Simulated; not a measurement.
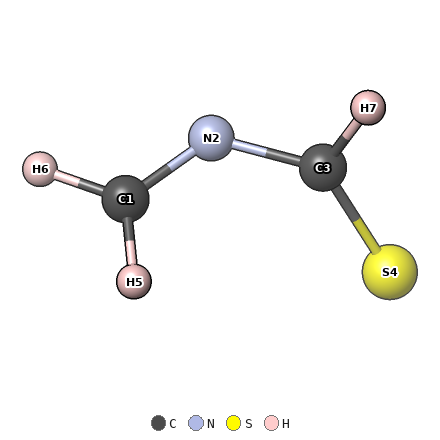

The system is C₂H₃NS, SMILES C=NC=S; the picture shows the reference structure. Coordinates scanned: (1) angle H5–C1–N2; (2) dihedral H5–C1–N2–C3. Nothing is relaxed (all other coordinates rigid). Grid: 15 × 15 points. Points are written as (first, second). Energies are in kcal/mol, from the relaxed molecule at the same level. The dihedral twists a double bond; near 90° a spin-restricted reference is unreliable. The calculation used RKS PBE0-D4/def2-TZVP.

Its coordinates:

```xyz
7

C    -0.2011    1.0360    0.5227
N    -0.6526    0.0698   -0.1436
C     0.0724   -0.9734   -0.6224
S     0.8469   -2.0815    0.2712
H     0.8687    1.1609    0.7150
H    -0.8914    1.7757    0.9220
H     0.0182   -1.0556   -1.7106
```

Range: angle H5–C1–N2 from 97.1 to 147.1°; dihedral H5–C1–N2–C3 from −180 to 156°.

**Predict the map.**

The lowest grid point is at (122.1°, 12°), 0.46 kcal/mol from the relaxed molecule at the same level. There is a further well near (118.6°, −180°) (0.035 kcal/mol above the lowest at that grid point). The highest grid point, (97.1°, −84°), lies 66.2 kcal/mol above the lowest. On the interpolated surface the easiest way out of the lowest well to a well of about the same depth near (118.6°, −180°) passes a barrier of about 47 kcal/mol. Round the minimum the two coordinates are nearly uncoupled.

```tsv
dihedral H5–C1–N2–C3 ↓, angle H5–C1–N2 →	97.1	100.7	104.3	107.8	111.4	115.0	118.6	122.1	125.7	129.3	132.8	136.4	140.0	143.6	147.1
156	21.6	17.7	14.5	12.0	10.1	8.8	8.2	8.2	8.7	9.9	11.6	13.9	16.8	20.3	24.2
132	40.0	36.0	32.6	30.0	27.9	26.5	25.7	25.5	25.9	27.0	28.6	30.8	33.6	37.0	40.8
108	61.0	56.7	53.0	50.1	47.7	46.1	45.0	44.7	44.9	45.9	47.3	49.5	52.3	55.7	59.6
84	60.1	55.7	51.9	48.8	46.4	44.6	43.5	43.1	43.2	44.0	45.4	47.5	50.2	53.5	57.3
60	41.7	37.3	33.6	30.6	28.2	26.5	25.4	25.0	25.2	26.0	27.4	29.4	32.0	35.2	38.9
36	25.3	20.8	17.1	14.1	11.7	10.0	9.0	8.6	8.8	9.7	11.1	13.1	15.8	19.0	22.7
12	16.9	12.4	8.6	5.7	3.4	1.8	0.8	0.5	0.8	1.7	3.1	5.2	7.9	11.1	14.8
−12	18.4	14.1	10.5	7.6	5.4	3.9	3.0	2.7	3.1	4.0	5.5	7.6	10.3	13.5	17.2
−36	31.3	27.1	23.5	20.7	18.5	16.9	15.9	15.6	15.9	16.7	18.1	20.2	22.8	26.0	29.7
−60	53.6	49.0	45.1	42.0	39.4	37.5	36.3	35.7	35.7	36.3	37.5	39.4	41.8	44.9	48.6
−84	66.7	61.9	57.7	54.4	51.5	49.4	47.9	47.2	47.0	47.5	48.7	50.5	52.9	56.0	59.6
−108	51.3	47.0	43.3	40.3	37.9	36.2	35.0	34.6	34.7	35.5	36.8	38.8	41.4	44.6	48.2
−132	31.0	26.9	23.5	20.8	18.7	17.2	16.4	16.2	16.6	17.6	19.1	21.3	24.1	27.4	31.2
−156	17.2	13.3	10.0	7.5	5.6	4.3	3.6	3.6	4.2	5.3	7.0	9.3	12.2	15.7	19.6
−180	13.7	9.8	6.6	4.2	2.3	1.1	0.5	0.5	1.1	2.4	4.1	6.5	9.4	12.9	16.9
```

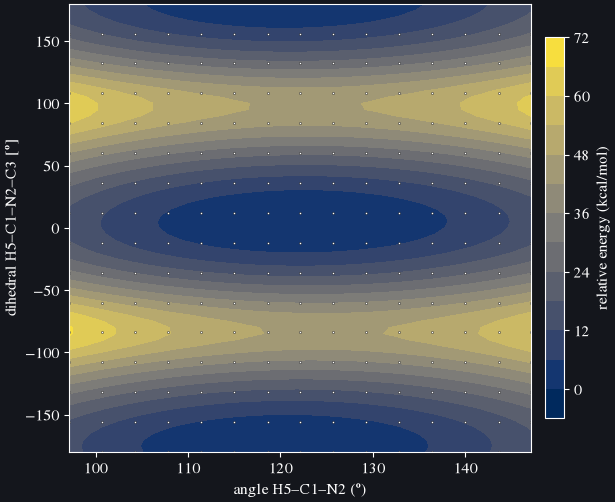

In the figure: filled contours, dots at the grid points. Between grid points the surface is interpolated.

Each point was launched as `dft run input.yaml --threads 1 --pin off --max-ram 2560MiB --backend cpu --events-out ev --progress --plain --runs-dir out`. Time for the 225 points that were run: 34 min on 1 thread of Arm Neoverse N1 (shared host).
